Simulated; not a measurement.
# Single-point calculation of Fe3Ni5

System: Fe3Ni5 (16 atoms in the cell).
Method: DFT PBE, scalar-relativistic, plane waves, PAW.

The structure was built on a prototype by a generator; it need not be a known phase.

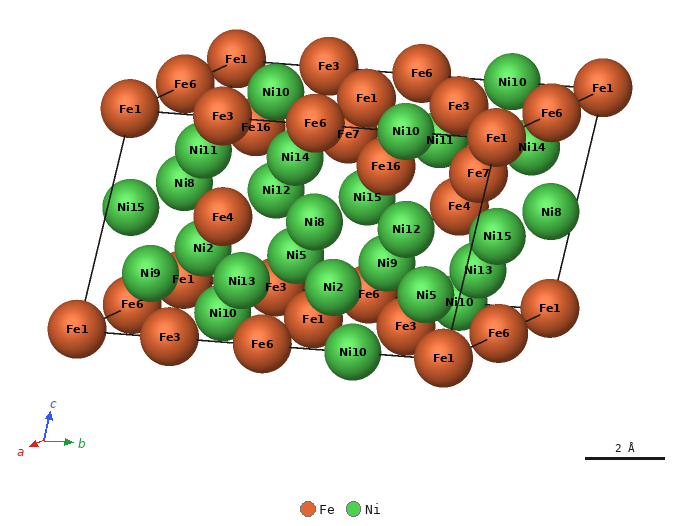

Fig. 1: The input geometry (spheres-only view of the cell 2 times as large as that of the calculation, set on its symmetry axes, seen slightly off an axis; atoms are numbered from 1 in the order of the input).

Input file:
```yaml
crystal:
  lattice:
    - [-3.5458854412, 3.5442108889, -3.5509856994]
    - [-3.5763495481, -3.5493111471, 3.5763495481]
    - [3.5509856994, 3.5442108889, 3.5458854412]
  atoms:
    - { symbol: Fe, position: [0.0072295932, 0.0068119526, 0.0017096019], spin: 3.01 }
    - { symbol: Ni, position: [0.7519681456, 0.2497059826, -0.0008072846], spin: 0.78 }
    - { symbol: Fe, position: [0.7526874312, 0.0065285706, 0.2526874312], spin: 2.9 }
    - { symbol: Fe, position: [0.498174397, 0.4918724499, -0.001825603], spin: 3.05 }
    - { symbol: Ni, position: [0.4991927154, 0.2497059826, 0.2519681456], spin: 0.78 }
    - { symbol: Fe, position: [0.5017096019, 0.0068119526, 0.5072295932], spin: 3.01 }
    - { symbol: Fe, position: [0.2431676719, 0.7425945226, -0.0045942167], spin: 2.87 }
    - { symbol: Ni, position: [0.2500943272, 0.5025407898, 0.2512507807], spin: 0.71 }
    - { symbol: Ni, position: [0.2469922641, 0.2479593081, 0.4986061291], spin: 0.69 }
    - { symbol: Ni, position: [0.2507160804, 0.0016300043, 0.7507160804], spin: 0.77 }
    - { symbol: Ni, position: [0.000430277, 0.7499839344, 0.2499347828], spin: 0.76 }
    - { symbol: Ni, position: [0.0024400192, 0.5007759951, 0.5024400192], spin: 0.7 }
    - { symbol: Ni, position: [-0.0013938709, 0.2479593081, 0.7469922641], spin: 0.69 }
    - { symbol: Ni, position: [0.7499347828, 0.7499839344, 0.500430277], spin: 0.76 }
    - { symbol: Ni, position: [0.7512507807, 0.5025407898, 0.7500943272], spin: 0.71 }
    - { symbol: Fe, position: [0.4954057833, 0.7425945226, 0.7431676719], spin: 2.87 }
basis:
  ecutwfc: 420
kpoints:
  mp_grid: { grid: [8, 8, 8] }
  band_path: { path: [[0.0, 0.0, 0.0], [0.05, 0.0, 0.0]], npoints: 1 }
hamiltonian:
  xc: pbe
scf:
  occupations: { method: gaussian, width: 0.1 }
  n_extra_bands: 11
output:
  forces: true
  stress: true
  eigenvalues: true
  populations: true
magnetization:
  spin_polarized: true
```

Machine: 8 threads of Arm Neoverse V2, 24 GiB of memory available, shared host.

Run as:
```bash
dft run input.yaml --threads 8 --pin off --max-ram 22528MiB --backend cpu --events-out ev --progress --plain --runs-dir out
```

Output:
```
Error: inconsistent input (scf.n_extra_bands): n_bands = 149 cannot host the net starting moment |Σ_I m_I| = 25.0600 μB: with N_el = 276 the majority spin channel must hold (N_el + |M|)/2 = 150.5300 electrons at no more than one per band — at least 151 bands (149 bands cap the reachable moment at 2·n_bands − N_el = 22.0000 μB); raise scf.n_extra_bands until at least 151 bands are solved (omitted, it auto-derives to 181) or lower the seeds (crystal.atoms[].spin / magnetization.per_species / magnetization.initial_magnetization)
```

Outcome:

- outcome: refused by the program
- space group (tolerance 0.01 Å): Cm (8)

Diagnosis:

The program refused the input: “inconsistent input (scf.n_extra_bands): n_bands = 149 cannot host the net starting moment |Σ_I m_I| = 25.0600 μB: with N_el = 276 the majority spin channel must hold (N_el + |M|)/2 = 150.5300 electrons at no more than one per band — at least 151 bands (149 bands cap the reachable moment at 2·n_bands − N_el = 22.0000 μB) …”

The run behind this (16 atoms in its input) lasted 0.05 s of wall time on 8 threads of Arm Neoverse V2. The machine was shared with other jobs. The program was a development build.
